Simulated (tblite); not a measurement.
## Geometry relaxation of C$_{6}$H$_{14}$Si

System: C$_{6}$H$_{14}$Si.
Method: GFN2-xTB geometry optimisation, gas phase (tblite 0.8.0).

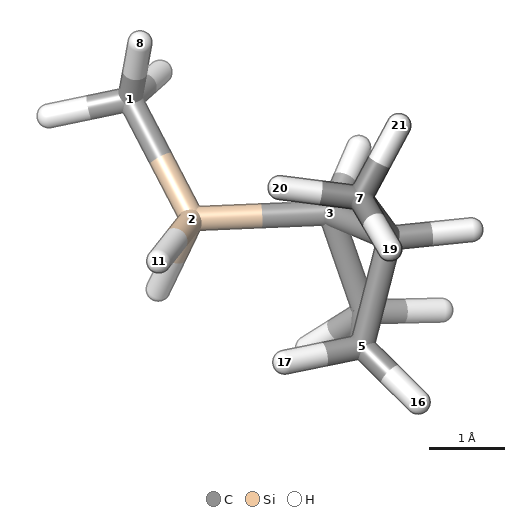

Figure 1. The input geometry (stick view, seen at a tilt; atoms are numbered from 1 in the order of the input). Bond lengths as drawn: C–C 1.48 to 1.54 Å, C–H 1.10 to 1.12 Å, C–Si 1.85 to 1.86 Å and H–Si 1.46 to 1.49 Å.

Key numbers:

| quantity | value |
| --- | --- |
| outcome | converged |
| total energy | −590.3417 eV |
| hardware | 1 CPU thread, shared host |
| wall time | 1.7 s |
| peak memory | 0.18 GiB |

The input:
```
{"job": {"kind": "relax", "xc": "GFN2-xTB", "basis": "xTB"}, "charge": 0, "multiplicity": 1}
C     -2.636400     1.214600    -0.081300
Si    -1.354200     0.030200     0.531100
C      0.002100    -0.301600    -0.702500
C      0.402300    -1.753900    -0.554500
C      1.311500    -1.241900     0.573600
C      1.389500     0.016000    -0.295100
C      1.676900     1.293900     0.402700
H     -2.270800     2.269200    -0.118000
H     -2.947700     0.862300    -1.078000
H     -3.510000     1.130800     0.609300
H     -0.848300     0.412300     1.851000
H     -2.058800    -1.267400     0.724200
H     -0.223800     0.013400    -1.728300
H     -0.427500    -2.379600    -0.186700
H      0.958700    -2.157500    -1.422800
H      2.254200    -1.790500     0.701500
H      0.740900    -1.036300     1.504800
H      2.095800    -0.206900    -1.135700
H      2.615100     1.157200     1.005100
H      0.891300     1.679300     1.063400
H      1.930200     2.073300    -0.354800
```

The first line tells a small driver script what to run in tblite; the rest is the geometry in Å.

Launch command:
```bash
OMP_NUM_THREADS=1 python <driver script> task.json out
```

Output:
```
step      E/eV     max force
  0    -589.50882    2.355
  1    -589.75848    1.035
  2    -589.86468    0.699
  3    -589.93533    0.559
  4    -589.97604    0.344
  5    -589.99956    0.354
  6    -590.01718    0.332
  7    -590.03622    0.320
  8    -590.05470    0.313
  9    -590.06922    0.284
 10    -590.07985    0.280
 11    -590.09038    0.282
 12    -590.10323    0.313
 13    -590.11628    0.247
 14    -590.12550    0.257
 15    -590.13164    0.236
 16    -590.13807    0.248
 17    -590.14564    0.283
 18    -590.15288    0.223
 19    -590.15821    0.126
 20    -590.16188    0.122
 21    -590.16547    0.135
 22    -590.17018    0.176
 23    -590.17531    0.150
 24    -590.17987    0.141
 25    -590.18445    0.157
 26    -590.18973    0.158
 27    -590.19576    0.181
 28    -590.20307    0.212
 29    -590.21118    0.206
 30    -590.21930    0.200
 31    -590.22707    0.166
 32    -590.23409    0.159
 33    -590.24058    0.178
 34    -590.24698    0.237
 35    -590.25295    0.214
 36    -590.25761    0.152
 37    -590.25316    0.328
 38    -590.26422    0.125
 39    -590.26652    0.100
 40    -590.26986    0.113
 41    -590.27151    0.093
 42    -590.27471    0.103
 43    -590.27831    0.104
 44    -590.28145    0.100
 45    -590.28275    0.165
 46    -590.28482    0.094
 47    -590.28634    0.079
 48    -590.28908    0.105
 49    -590.29049    0.099
 50    -590.29202    0.063
 51    -590.29289    0.054
 52    -590.29364    0.062
 53    -590.29446    0.069
 54    -590.29534    0.102
 55    -590.29601    0.074
 56    -590.29663    0.054
 57    -590.29720    0.055
 58    -590.29780    0.062
 59    -590.29870    0.071
 60    -590.29957    0.069
 61    -590.30030    0.064
 62    -590.30088    0.055
 63    -590.30144    0.062
 64    -590.30206    0.051
 65    -590.30268    0.060
 66    -590.30319    0.062
 67    -590.30360    0.043
 68    -590.30395    0.033
 69    -590.30427    0.046
 70    -590.30481    0.050
 71    -590.30524    0.040
 72    -590.30554    0.043
 73    -590.30576    0.042
 74    -590.30604    0.049
 75    -590.30642    0.052
 76    -590.30685    0.043
 77    -590.30719    0.039
 78    -590.30743    0.048
 79    -590.30769    0.043
 80    -590.30805    0.052
 81    -590.30846    0.038
 82    -590.30875    0.028
 83    -590.30890    0.030
 84    -590.30905    0.036
 85    -590.30932    0.048
 86    -590.30977    0.063
 87    -590.31038    0.073
 88    -590.31097    0.067
 89    -590.31152    0.055
 90    -590.31215    0.058
 91    -590.31312    0.084
 92    -590.31459    0.092
 93    -590.31652    0.107
 94    -590.31877    0.102
 95    -590.32120    0.097
 96    -590.32385    0.114
 97    -590.32165    0.326
 98    -590.32822    0.129
 99    -590.32989    0.105
100    -590.33038    0.269
101    -590.33319    0.077
102    -590.33379    0.067
103    -590.33460    0.061
104    -590.33568    0.086
105    -590.33622    0.052
106    -590.33666    0.044
107    -590.33700    0.039
108    -590.33738    0.038
109    -590.33771    0.037
110    -590.33799    0.030
111    -590.33823    0.024
112    -590.33846    0.027
113    -590.33873    0.038
114    -590.33898    0.048
115    -590.33923    0.050
116    -590.33945    0.041
117    -590.33964    0.028
118    -590.33977    0.032
119    -590.33989    0.029
120    -590.34003    0.026
121    -590.34017    0.025
122    -590.34029    0.020
123    -590.34038    0.018
124    -590.34047    0.016
125    -590.34059    0.021
126    -590.34072    0.021
127    -590.34081    0.018
128    -590.34087    0.016
129    -590.34093    0.019
130    -590.34101    0.022
131    -590.34110    0.021
132    -590.34118    0.017
133    -590.34125    0.019
134    -590.34132    0.018
135    -590.34139    0.016
136    -590.34144    0.014
137    -590.34149    0.013
138    -590.34154    0.014
139    -590.34158    0.015
140    -590.34162    0.013
141    -590.34165    0.010
142    -590.34168    0.009
```

Trajectory as extended XYZ (Å, eV, eV/Å), 5 of the 143 frames kept, from step=0 to step=142:
```
21
Properties=species:S:1:pos:R:3:forces:R:3 step=0 energy=-589.50882
C    -2.6364    1.2146   -0.0813   -0.8420   0.7410  -0.0430
Si   -1.3542    0.0302    0.5311   -0.2340  -0.5390   0.7360
C     0.0021   -0.3016   -0.7025   -0.7830   0.0720  -2.1700
C     0.4023   -1.7539   -0.5545   -0.8760  -0.9640   0.9300
C     1.3115   -1.2419    0.5736    0.8060  -0.5730  -0.4580
C     1.3895    0.0160   -0.2951    1.0230  -0.0020   0.8480
C     1.6769    1.2939    0.4027    1.8350   1.4740   0.0740
H    -2.2708    2.2692   -0.1180   -0.5730  -0.9330  -0.0910
H    -2.9477    0.8623   -1.0780   -0.0440   0.5760   0.4240
H    -3.5100    1.1308    0.6093    0.6720   0.3910  -0.7410
H    -0.8483    0.4123    1.8510   -0.1260   0.1450   0.1350
H    -2.0588   -1.2674    0.7242    0.0480   0.1950   0.0530
H    -0.2238    0.0134   -1.7283   -0.3300   0.0530  -0.0150
H    -0.4275   -2.3796   -0.1867    0.5840  -0.4050  -0.6540
H     0.9587   -2.1575   -1.4228   -0.4420   0.0280   0.6400
H     2.2542   -1.7905    0.7015   -0.3060   0.1260   0.4560
H     0.7409   -1.0363    1.5048    0.8010  -0.5260  -0.6560
H     2.0958   -0.2069   -1.1357   -0.3300   0.5290   0.6090
H     2.6151    1.1572    1.0051   -0.7800   0.2280  -0.3070
H     0.8913    1.6793    1.0634    0.2320  -0.3360  -0.3510
H     1.9302    2.0733   -0.3548   -0.3370  -0.2820   0.5810
21
Properties=species:S:1:pos:R:3:forces:R:3 step=36 energy=-590.25761
C    -2.6132    1.3804   -0.2686   -0.0490   0.0590  -0.0620
Si   -1.5250    0.0530    0.5426   -0.0750   0.0900  -0.0670
C    -0.0793   -0.4511   -0.5924    0.0120  -0.0200  -0.0160
C     0.4332   -1.8861   -0.3545    0.0500  -0.0350   0.1110
C     1.6764   -1.3088    0.3288    0.0440  -0.0150   0.0300
C     1.3567    0.0585   -0.2980    0.0090  -0.0670   0.0280
C     1.5967    1.2613    0.5950   -0.0040  -0.0240   0.0300
H    -2.1279    2.3396   -0.4116    0.1390  -0.0110   0.0610
H    -2.9538    1.0509   -1.2445   -0.0230  -0.0360  -0.0680
H    -3.4990    1.5580    0.3331    0.0140  -0.0150   0.0380
H    -1.1223    0.5049    1.8766    0.0220  -0.0240   0.0650
H    -2.3889   -1.1203    0.7100   -0.0060  -0.1360   0.0330
H    -0.3909   -0.2951   -1.6276    0.0420   0.1050  -0.0540
H    -0.1888   -2.5323    0.2637    0.0090  -0.0180  -0.0730
H     0.6796   -2.4015   -1.2863   -0.0630   0.0270   0.1210
H     2.6360   -1.7638    0.0795   -0.0450   0.0490  -0.0530
H     1.5818   -1.2842    1.4170   -0.0600   0.0040  -0.1170
H     1.9082    0.1913   -1.2373   -0.0430  -0.0070   0.1010
H     2.6279    1.2367    0.9446    0.0480   0.0940  -0.0770
H     0.9580    1.2287    1.4743    0.0070   0.0330  -0.0640
H     1.4256    2.1969    0.0648   -0.0270  -0.0530   0.0310
21
Properties=species:S:1:pos:R:3:forces:R:3 step=71 energy=-590.30524
C    -2.4675    1.4701   -0.3543    0.0050  -0.0100   0.0140
Si   -1.5946    0.0275    0.5205   -0.0270   0.0090  -0.0020
C    -0.1090   -0.5223   -0.5338   -0.0100  -0.0150   0.0060
C     0.4475   -1.9242   -0.2112    0.0320   0.0010   0.0030
C     1.7848   -1.2999    0.2011    0.0240   0.0130   0.0110
C     1.3013    0.0734   -0.2945   -0.0050  -0.0230  -0.0090
C     1.4489    1.2260    0.6808    0.0000  -0.0200  -0.0040
H    -1.8131    2.3251   -0.5009   -0.0080  -0.0260   0.0160
H    -2.8290    1.1608   -1.3317    0.0030   0.0350   0.0140
H    -3.3251    1.8053    0.2205    0.0140   0.0070  -0.0090
H    -1.2460    0.3905    1.8991    0.0150   0.0010  -0.0080
H    -2.5214   -1.1133    0.5890   -0.0100  -0.0150  -0.0040
H    -0.4038   -0.4332   -1.5828    0.0190  -0.0190  -0.0300
H    -0.0686   -2.4670    0.5785   -0.0160   0.0090   0.0040
H     0.5235   -2.5746   -1.0814   -0.0090   0.0040  -0.0050
H     2.6654   -1.6987   -0.3013   -0.0120   0.0080   0.0160
H     1.9543   -1.3241    1.2765    0.0020   0.0030  -0.0110
H     1.7745    0.3511   -1.2409   -0.0030   0.0050   0.0090
H     2.4922    1.5288    0.7527    0.0120   0.0020  -0.0230
H     1.1146    0.9357    1.6728   -0.0300   0.0080   0.0080
H     0.8622    2.0799    0.3503    0.0040   0.0230   0.0050
21
Properties=species:S:1:pos:R:3:forces:R:3 step=106 energy=-590.33666
C    -2.3354    1.5562   -0.0688   -0.0030  -0.0080  -0.0050
Si   -1.5902   -0.1214    0.4118    0.0070  -0.0080  -0.0040
C    -0.0883   -0.6134   -0.6454    0.0080   0.0080  -0.0120
C     0.4965   -1.9729   -0.2133    0.0090   0.0090  -0.0020
C     1.6952   -1.2425    0.4012    0.0010   0.0060  -0.0090
C     1.2870    0.0307   -0.3558   -0.0030   0.0090  -0.0030
C     1.3413    1.3429    0.4014   -0.0150   0.0120   0.0060
H    -1.6288    2.3744    0.0245    0.0230  -0.0160   0.0020
H    -2.6934    1.5443   -1.0940    0.0050   0.0140  -0.0070
H    -3.1827    1.7853    0.5702    0.0010  -0.0180  -0.0120
H    -1.2472   -0.1291    1.8403   -0.0020   0.0060   0.0280
H    -2.5885   -1.1788    0.1851   -0.0410   0.0100   0.0120
H    -0.3582   -0.5750   -1.7038   -0.0190   0.0030  -0.0050
H    -0.1111   -2.5589    0.4748    0.0300  -0.0160  -0.0130
H     0.7769   -2.6016   -1.0577   -0.0040  -0.0070   0.0170
H     2.6784   -1.6490    0.1698    0.0100   0.0030   0.0100
H     1.6054   -1.1250    1.4800   -0.0180  -0.0040  -0.0150
H     1.8655    0.1320   -1.2794   -0.0130   0.0000   0.0020
H     2.3749    1.6175    0.6098   -0.0210  -0.0120  -0.0040
H     0.8076    1.2637    1.3454    0.0180   0.0130   0.0080
H     0.8861    2.1376   -0.1871    0.0300  -0.0050   0.0040
21
Properties=species:S:1:pos:R:3:forces:R:3 step=142 energy=-590.34168
C    -2.2959    1.5489   -0.0600    0.0010   0.0040   0.0030
Si   -1.5996   -0.1447    0.4365   -0.0020  -0.0020  -0.0040
C    -0.1077   -0.6287   -0.6390   -0.0050   0.0010   0.0010
C     0.5090   -1.9809   -0.2286    0.0010   0.0050   0.0000
C     1.6829   -1.2280    0.4050    0.0030   0.0000   0.0010
C     1.2619    0.0345   -0.3610   -0.0020  -0.0030  -0.0040
C     1.3247    1.3536    0.3840    0.0000  -0.0050   0.0010
H    -1.5786    2.3487    0.0933   -0.0040   0.0030   0.0030
H    -2.5887    1.5655   -1.1056    0.0040  -0.0030  -0.0030
H    -3.1768    1.7820    0.5295   -0.0030  -0.0040  -0.0010
H    -1.2570   -0.1489    1.8663    0.0030  -0.0030   0.0020
H    -2.6271   -1.1765    0.2199   -0.0020   0.0040   0.0020
H    -0.3980   -0.5847   -1.6923    0.0060   0.0010   0.0010
H    -0.0810   -2.6020    0.4435    0.0020   0.0060  -0.0070
H     0.8121   -2.5832   -1.0845    0.0020   0.0010   0.0080
H     2.6812   -1.6136    0.2031   -0.0080  -0.0020   0.0000
H     1.5582   -1.1075    1.4797    0.0050  -0.0030   0.0010
H     1.8328    0.1274   -1.2898    0.0010   0.0000  -0.0040
H     2.3602    1.6022    0.6134   -0.0040  -0.0030  -0.0040
H     0.7708    1.2975    1.3178    0.0020   0.0080   0.0040
H     0.9076    2.1552   -0.2222    0.0000  -0.0030   0.0010
```

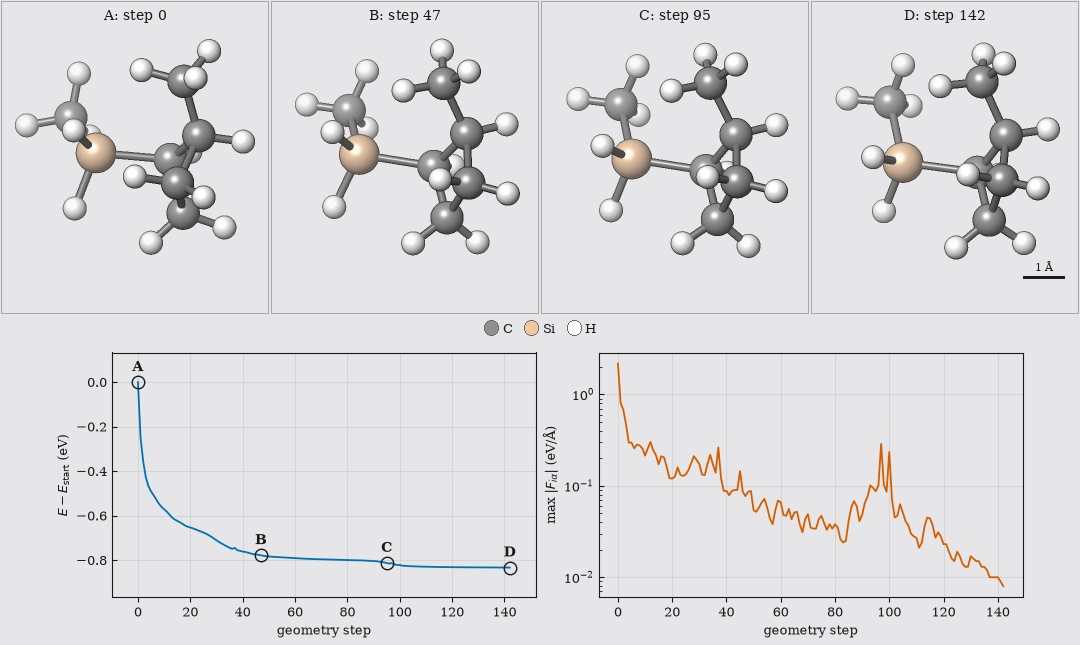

Figure 2. Frames of the relaxation (ball-and-stick view, seen at a tilt) above the curves, on which the letters mark them (steps are counted from 0).

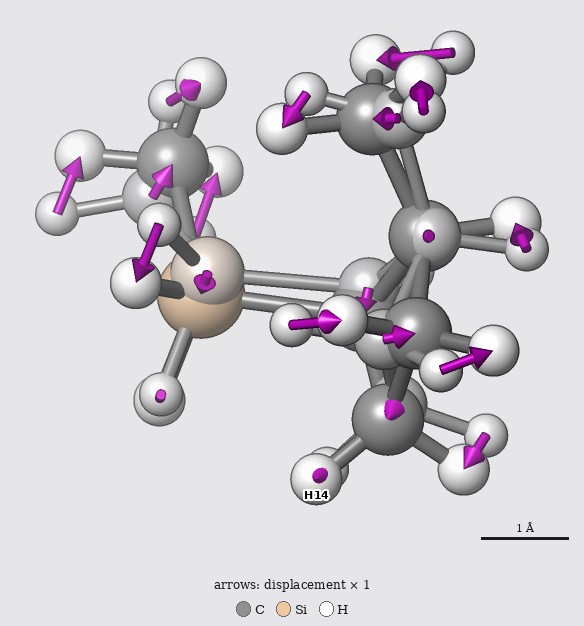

Figure 3. Start (faint) and end (solid) with the displacements as pink arrows, at true length (ball-and-stick view, seen at a tilt). The two geometries are laid on each other by the best rigid fit. After 142 geometry steps the energy has fallen by 0.833 eV. Largest force component: 2.2 eV/Å at the start, 0.008 eV/Å at the end. H21 moves most after the best rigid fit: 1.05 Å. By element the largest moves are H 1.05 Å, C 0.47 Å, Si 0.35 Å. Among the contacts that change: C3–C6 1.480 → 1.547 Å, C1–Si2 1.850 → 1.897 Å, Si2–C3 1.863 → 1.902 Å, C6–C7 1.484 → 1.516 Å. Among the angles that change: H14–C4–H15 115.7° → 108.7°, C4–C5–C6 83.5° → 89.3°, C6–C7–H20 116.6° → 110.9°. (Atoms are counted from 1 in the order of the input.)

Hardware used: one thread of Arm Neoverse N1. The machine was shared with other jobs.
